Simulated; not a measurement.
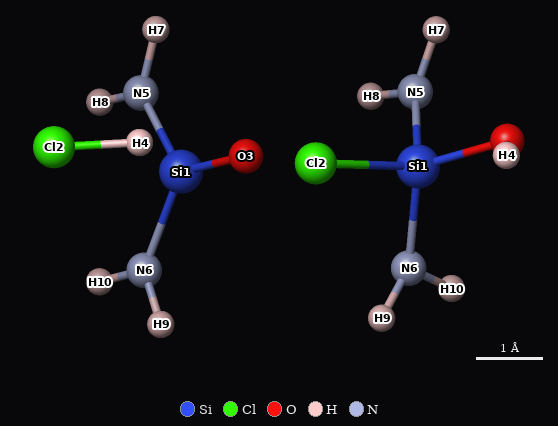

Two geometries of SiN$_{2}$H$_{5}$OCl, drawn at one scale. One is the start of a relaxation, the other its converged end. Style: ball-and-stick. Shown from a free direction.

Level of theory: RKS B3LYP-D4/def2-SVP. Settings: no spin polarisation; force threshold 0.03 eV/Å; at most 50 steps.

Which of the two is the end point?

Answer. The right one is the relaxed one. The run was meant to prepare an end point of a later path (reaction) calculation, from a guessed geometry; whether the relaxed structure still is that end point isn't judged here. After 27 accepted moves (28 points after the start) the energy has fallen by 219.8 kJ/mol. The largest force component goes from 0.35 to 0.0086 eV/Å. The line search rejected the trial step at point 18 of the run, counted from 0. H4 moves most after the best rigid fit: 1.46 Å. Largest moves by element: H 1.46 Å, Cl 1.07 Å, Si 0.76 Å, O 0.37 Å, N 0.30 Å. Some distances before and after: Cl2–H4 1.316 → 2.950 Å, Si1–Cl2 3.429 → 2.105 Å, O3–H4 2.259 → 0.964 Å, Si1–O3 1.540 → 1.662 Å. New bonds form, among them: O3–H4 (2.26 → 0.96 Å), Si1–Cl2 (3.43 → 2.10 Å). Bonds break, among them: Cl2–H4 (1.32 → 2.95 Å). Among the angles between lasting bonds that change: O3–Si1–N5 125.1° → 104.0°, Si1–N6–H10 126.3° → 120.5°, O3–Si1–N6 125.0° → 119.5°.

Limits of the set-up: the start holds two separate molecules, 2.3 Å apart at their closest, whose relative position is a soft coordinate.

Timing: the B3LYP-D4/def2-SVP relaxation behind this (10 atoms in its input) needed 87 s of wall time on 2 threads of Arm Neoverse V1, with a peak memory of 0.22 GiB. Command: `dft run input.yaml --threads 2 --pin off --max-ram 3072MiB --backend cpu --events-out ev --progress --plain --runs-dir out`. The host was shared with other jobs. The program was a development build.
